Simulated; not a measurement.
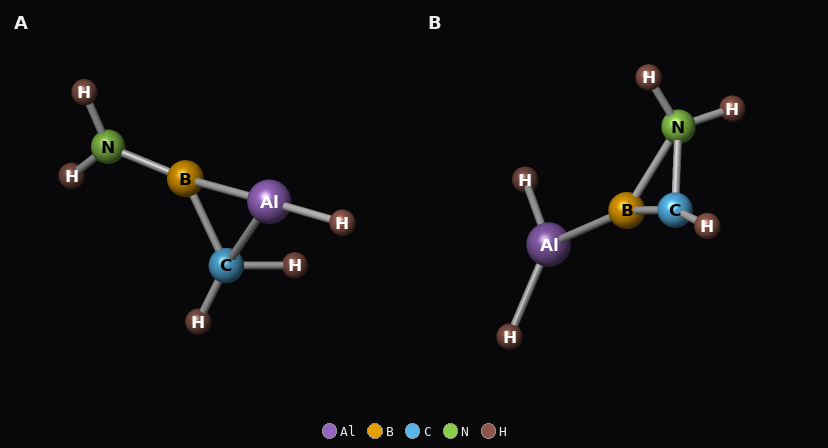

2 stationary structures of one formula. Geometries: PBE0-D4/def2-TZVP. Electronic energies: ωB97M-V/def2-TZVPP, without zero-point energy. No frequency run is at hand to confirm each as a minimum. Each is one conformer, not always the lowest.

Question: Which structure is the most stable?

Answer: A is lowest; B lies 40.9 kcal/mol above it.

Give E(B) − E(A) in kcal/mol at these levels too: ωB97M-V/def2-TZVPP; RHF-CCSD(T) (frozen core)/def2-TZVPP; B3LYP-D4/def2-TZVPP; PBE0-D4/def2-TZVP; r2SCAN-D4/def2-TZVPP; PBE-D4/def2-TZVPP; PBE0-D4/def2-TZVPP.

| level | E(B) − E(A) (kcal/mol) |
| --- | --- |
| ωB97M-V/def2-TZVPP | +40.9 |
| RHF-CCSD(T) (frozen core)/def2-TZVPP | +39.9 |
| B3LYP-D4/def2-TZVPP | +40.4 |
| PBE0-D4/def2-TZVP | +41.8 |
| r2SCAN-D4/def2-TZVPP | +43.2 |
| PBE-D4/def2-TZVPP | +41.8 |
| PBE0-D4/def2-TZVPP | +42.0 |

Time and hardware: 14 timed runs behind this (inputs of 9 atoms) needed 3.5 to 67 s of wall time each (median 6.5 s), on 2 threads of Intel Xeon Platinum 8259CL. The hosts were shared with other jobs. The program was a development build.
